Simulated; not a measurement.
# C$_{3}$H$_{4}$N$_{2}$O$_{3}$S: what the fields show

```xyz
13

C     0.7071   -0.3642   -0.5594
C     1.9717   -0.0173   -1.0115
C     1.7190    0.3761    1.1638
N     2.6068    0.4536    0.1148
N     0.5557   -0.1208    0.7802
O    -1.0664   -2.3027   -0.8983
O    -1.7670    0.0749   -1.4033
O    -0.1455   -1.0252   -2.9454
S    -0.5817   -1.0754   -1.5470
H     2.4334   -0.0679   -2.0014
H     3.5681    0.7967    0.1585
H     1.9805    0.6979    2.1800
H    -2.1856   -0.0884   -0.5295
```

Geometry: PBE-D3(BJ)/def2-SVP.

These are results of isolated molecule in a Gaussian basis; Kohn-Sham density functional theory, functional PBE0, not measurements.

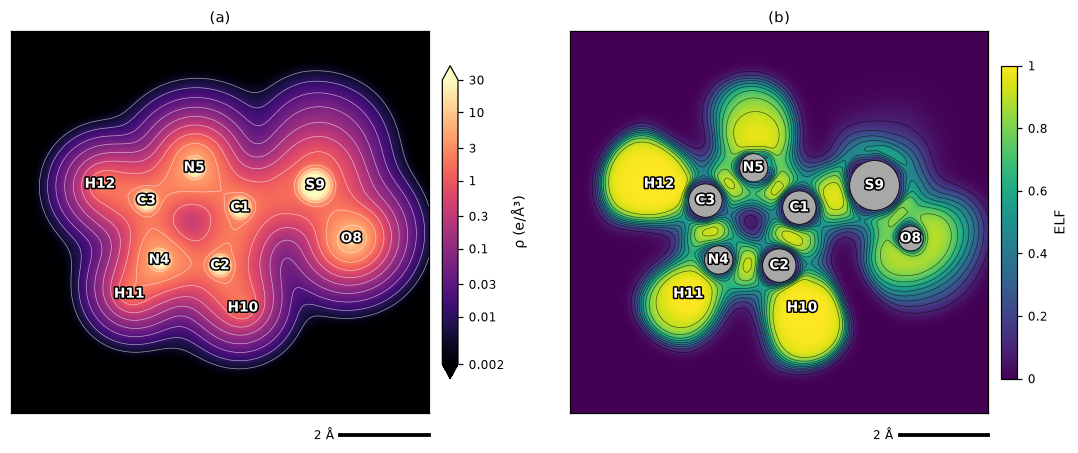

Figure 1. (a) total electron density; (b) ELF on the plane of atoms N5, C3 and H12. Grey discs cover the atomic cores in the ELF map.

> Read the bonding off the picture.

The section cuts through C, N, O, S and H sites. C–N (1.32 Å): ρ at the midpoint is about 2.5 e/Å³; the ELF peaks at about 0.90 between the atoms: localised, covalent bonding. C–C (1.39 Å): the density is about 2.1 e/Å³ at the midpoint; the ELF peaks at about 0.95 between the atoms (localised, covalent bonding). S–O (1.47 Å): ρ is about 2.2 e/Å³ halfway; the ELF peaks at about 0.85 between the atoms; a polar covalent bond. C–S (1.77 Å): ρ is about 1.5 e/Å³ halfway; the ELF peaks at about 0.95 between the atoms: a shared electron pair. C–N (1.37 Å): ρ at the midpoint is about 2.3 e/Å³; the ELF peaks at about 0.90 between the atoms, as expected for localised, covalent bonding. The ELF also peaks beside O8 and N5, away from the bonds: lone-pair regions.

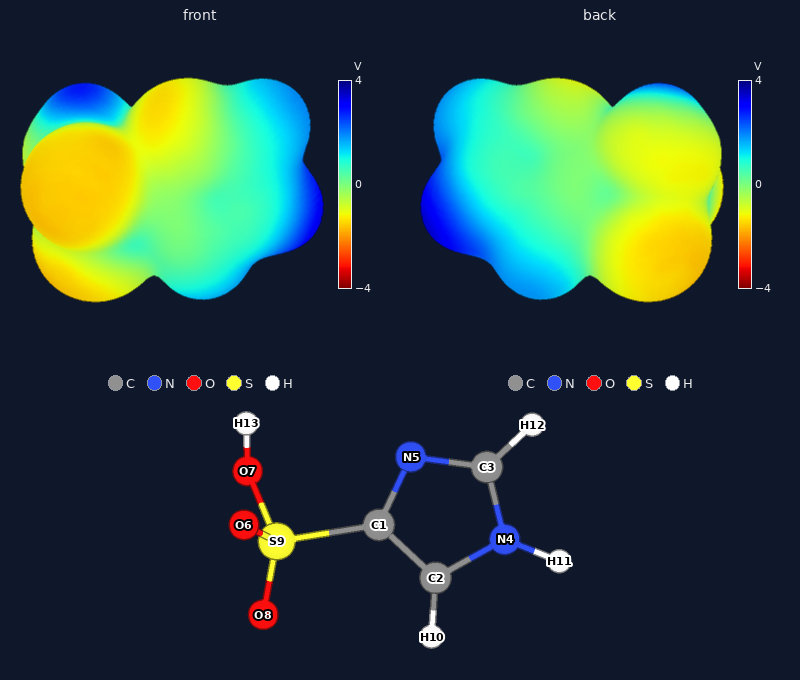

Figure 2. The electrostatic potential painted on the density surface at 0.002 e/bohr³, seen from the front and from behind; red is negative and blue positive. The bare structure is drawn below in the same view.

> Describe the electrostatic potential map.

The most negative region (about −1.6 V, or −37 kcal/mol for a unit charge) lies over O6 and O8, the most positive (about +3.4 V, or +78 kcal/mol for a unit charge) over H11.

> What dipole moment does the calculation give?

Its dipole moment is 7.22 D.

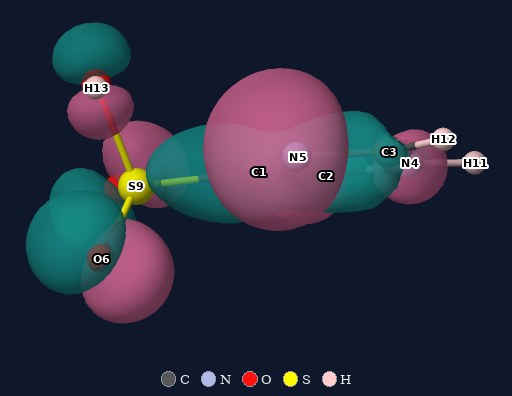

Figure 3. The HOMO−1 at ±0.1 Å⁻³ᐟ² (teal and pink are the two phases), seen from one side.

> Describe this orbital and give its energy.

It lies mainly on N5 (about 45 %), O6 (about 15 %), O8 (about 10 %) and C1 (about 5 %); largely a combination of lone pairs on N5, O6 and O8. Its energy is −8.95 eV.

Cost: the run behind this (13 atoms in its input) took 9.3 s (wall time) on 4 threads of Arm Neoverse V1. Launch command: `dft run input.yaml --threads 4 --pin off --max-ram 7830MiB --events-out events.jsonl --progress --plain --runs-dir runs`. The host was shared with other jobs. The program was a development build.
